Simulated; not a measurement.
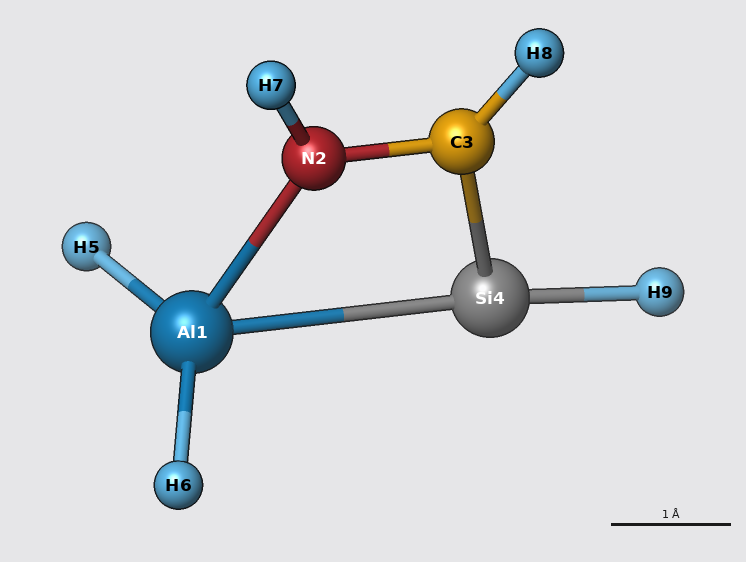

The view is orthographic, and the bar gives the scale. Charge +1, singlet. The computed structure is the end point of a PBE-D4/def2-SVP optimisation. No frequency run is at hand to confirm it as a minimum.

Give an XYZ file in the frame of the picture: x to the right, y up, z towards the viewer, origin at the mean of the atomic positions.

```xyz
9
CH5AlNSi
Al  -1.37  -0.84  -0.31
N   -0.34   0.62   0.76
C    0.90   0.77   0.42
Si   1.14  -0.55  -0.99
H   -2.26  -0.12  -1.41
H   -1.49  -2.13   0.60
H   -0.70   1.24   1.51
H    1.56   1.51   0.91
H    2.57  -0.50  -1.49
```

The calculation behind this (9 atoms in its input) took 15 s (wall time) on 2 threads of Arm Neoverse V2. The host was shared with other jobs. The program was a development build.
